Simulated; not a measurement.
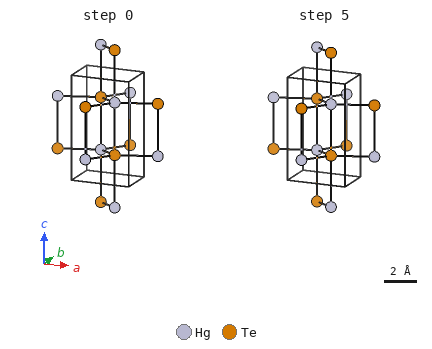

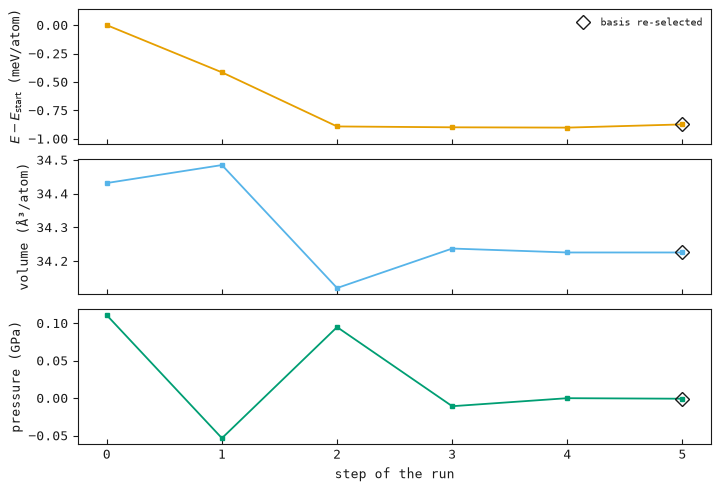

First and last geometry of a relaxation of solid HgTe (a generated structure, set up in P6_3/mmc), with the history of the run. A ball-and-stick model of the cell of the calculation, seen slightly off an axis.

Theory: DFT PBE+D3(BJ), scalar-relativistic, plane waves, PAW. (plane-wave cutoff 420 eV; k-point mesh 12 × 12 × 8; occupations fermi dirac; smearing width 0.15 eV; no spin polarisation; cell and atoms relaxed; force threshold 0.001 eV/Å; at most 60 steps)

Read the history and describe the run.

Answer. It converged. Over 4 accepted moves (5 points after the start) the energy falls by 0.9 meV per atom. All forces vanish by symmetry, so only the cell relaxes. The pressure goes from 0.11 to 0.00 GPa. At 1 point the geometry stayed and the basis and grid were re-selected for the new cell (energy shift of less than 0.05 meV per atom at most each time). No atom moves by more than 0.005 Å relative to the cell. Cell: a = b 4.859 → 4.893 Å (+0.7 %), c 6.736 → 6.602 Å (−2.0 %). Volume −0.6 %. Among the contacts that change: Hg–Te 3.368 → 3.301 Å, Hg–Te 2.805 → 2.825 Å. The space group stays P6_3/mmc (No. 194).

Time and hardware: the PBE+D3(BJ) cell relaxation behind this (4 atoms in its input) needed 3.2 min of wall time on one thread of Arm Neoverse V2, with a peak memory of 0.67 GiB. The command was `dft run input.yaml --threads 1 --pin off --max-ram 2048MiB --backend cpu --events-out ev --progress --plain --runs-dir out`. The host was shared with other jobs. The program was a development build.
